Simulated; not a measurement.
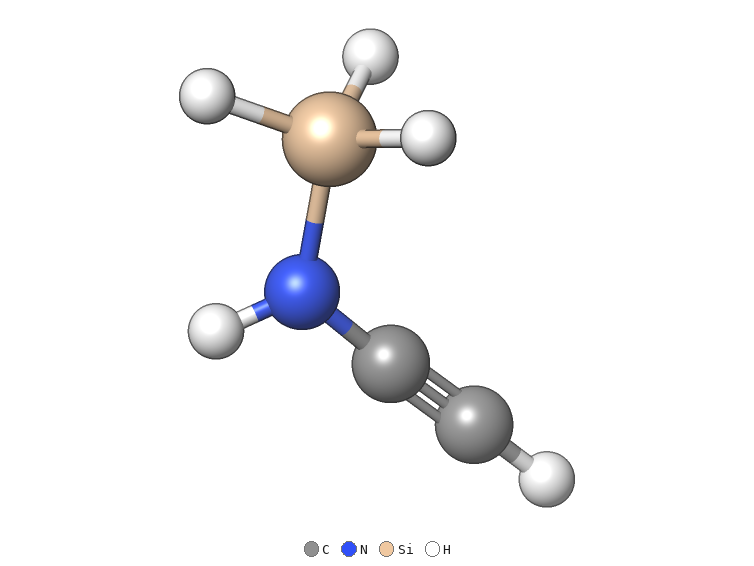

A ball-and-stick model of a molecule. Multiple sticks mark multiple bonds (one Kekulé form).

Computed geometry: PBE0-D4/def2-TZVP optimisation.

**Count the atoms of each element.**

C2H5NSi, 9 atoms: 2 carbon, 5 hydrogen, 1 nitrogen and 1 silicon.

**Count the bonded pairs by element.**

3 Si–H, 1 C–C, 1 C–N, 1 N–Si, 1 C–H, 1 N–H.

**Give a SMILES string for it.**

C#CN[SiH3]

The parts below concern this one geometry. Atoms keep their numbers from picture to picture.

**Shape**

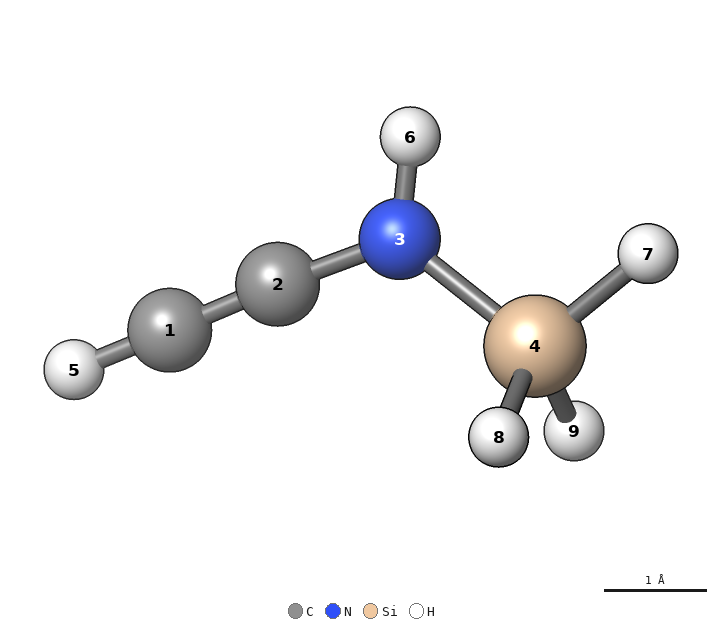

Estimate the angles C2–C1–H5, C1–C2–N3, C2–N3–Si4, C2–N3–H6, Si4–N3–H6, N3–Si4–H7, N3–Si4–H8.

| angle | degrees |
| --- | --- |
| C2–C1–H5 | 179.3 |
| C1–C2–N3 | 177.4 |
| C2–N3–Si4 | 123.3 |
| C2–N3–H6 | 116.0 |
| Si4–N3–H6 | 120.7 |
| N3–Si4–H7 | 105.1 |
| N3–Si4–H8 | 110.8 |

**Dipole moment**

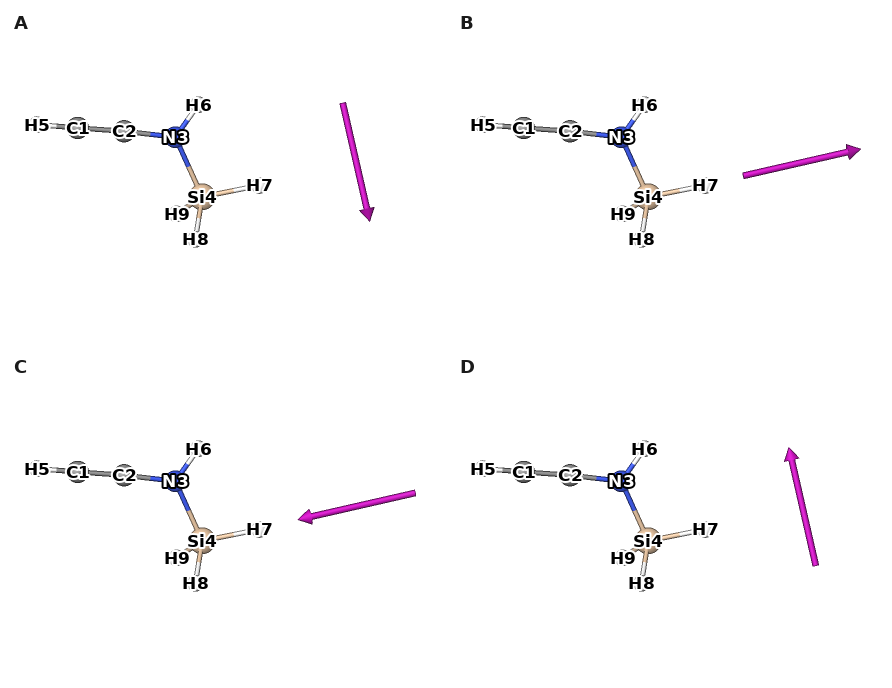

The same molecule four times, each with an arrow. Properties computed with RKS PBE0-D4/def2-TZVP.

**Which arrow points along the dipole moment, from the negative to the positive end?**

B. The dipole moment is 1.40 D; it points from the side of H5 to the side of H7 (the outermost atoms at the two ends).

**Electronic properties**

Level of theory: RKS BHLYP-D4/def2-TZVPP.

What does the calculation give?

- HOMO energy (Kohn–Sham orbital): −7.61 eV
- LUMO energy (Kohn–Sham orbital): 0.84 eV
- HOMO–LUMO gap: 8.44 eV
- dispersion correction: −18.9 kJ/mol

**Vibrations**

Harmonic vibrations computed with RKS PBE0-D4/def2-TZVP at a stationary point of the same level.

**How many vibrational modes are there, and where do they lie?**

21 modes: 97, 149, 202, 435, 464, 509, 659, 694, 701, 832, 926, 946, 977, 1157, 1363, 2234, 2237, 2247, 2258, 3496, 3617 cm⁻¹.

**Charges**

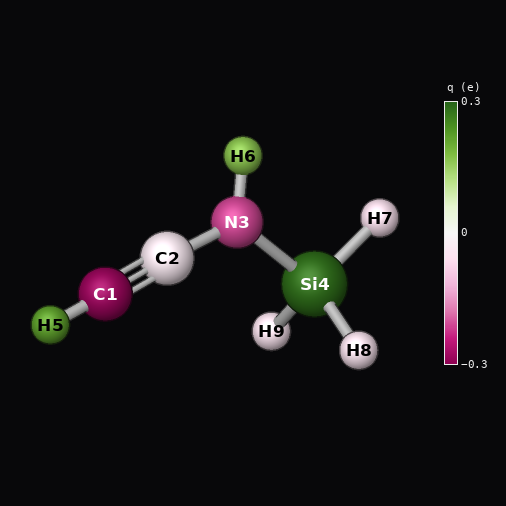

Atoms are coloured by their Mulliken charges. Method: RKS PBE-D4/def2-TZVPP.

**Which atom carries the highest charge (most positive or least negative)?**

Si4 (0.29 e).

**And the lowest?**

C1 (−0.28 e).

Give the Mulliken charges atom by atom.

```json
{"atom": "C1", "value (e)": "−0.28"}
{"atom": "C2", "value (e)": "−0.03"}
{"atom": "N3", "value (e)": "−0.21"}
{"atom": "Si4", "value (e)": "0.29"}
{"atom": "H5", "value (e)": "0.22"}
{"atom": "H6", "value (e)": "0.17"}
{"atom": "H7", "value (e)": "−0.05"}
{"atom": "H8", "value (e)": "−0.05"}
{"atom": "H9", "value (e)": "−0.05"}
```

Mulliken values depend strongly on the basis set and can even reverse the polarity of a bond.

Wall times with 9 atoms in the input: PBE-D4/def2-TZVPP single point, 2.1 s; BHLYP-D4/def2-TZVPP single point, 2.3 s; PBE0-D4/def2-TZVP relaxation, 21 s; PBE0-D4/def2-TZVP vibrational analysis, 92 s. They ran on 2 threads of AMD EPYC 7B13. Launch command: `dft run in.yaml --threads 2 --pin off --events-out ev --progress --plain --max-ram 4352MiB`. The times give a sense of scale, and aren't a controlled comparison. The hosts were shared, so the times are rough. The program was a development build.
